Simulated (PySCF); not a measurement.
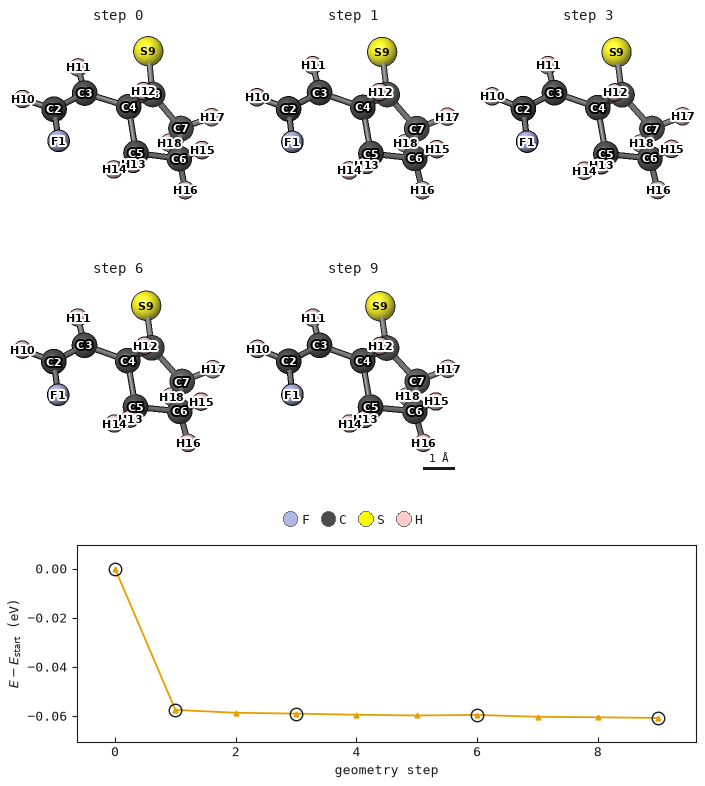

Frames of a relaxation of C₇H₉FS, marked on the history of the run. A ball-and-stick model, seen at a tilt.

The start comes from GFN2-xTB.

Theory: PBE0-D3(BJ)/def2-SVP geometry optimisation, gas phase in PySCF. 

**What happens along the run?**

S9 moves most after the best rigid fit: 0.18 Å. Largest moves by element: S 0.18 Å, H 0.15 Å, C 0.07 Å, F 0.05 Å. Near-neighbour distances that change, for instance: C7–C8 1.493 → 1.508 Å, C4–C8 1.506 → 1.520 Å, C2–H10 1.080 → 1.093 Å, C4–H12 1.101 → 1.113 Å. Bond angles that change, for instance: C8–C4–H12 106.1° → 102.6°, C3–C4–C5 116.4° → 119.2°, C5–C4–H12 108.8° → 106.7°. The energy falls by 0.061 eV in 9 geometry steps. From step 0 to 1: H11 moves most (0.11 Å), energy −0.058 eV. From step 1 to 3: H10 moves most (0.04 Å), energy −0.002 eV. From step 3 to 6: H13 moves most (0.04 Å), energy −0.001 eV. From step 6 to 9: S9 moves most (0.04 Å), energy −0.001 eV.

```tsv
step	E − E(0), eV
0	0.0000
1	-0.0575
2	-0.0587
3	-0.0590
4	-0.0595
5	-0.0598
6	-0.0596
7	-0.0603
8	-0.0605
9	-0.0608
```

Run time: the PBE0-D3(BJ)/def2-SVP geometry optimisation behind this (18 atoms in its input) took 6.5 min (wall time) on one thread (processor not recorded).
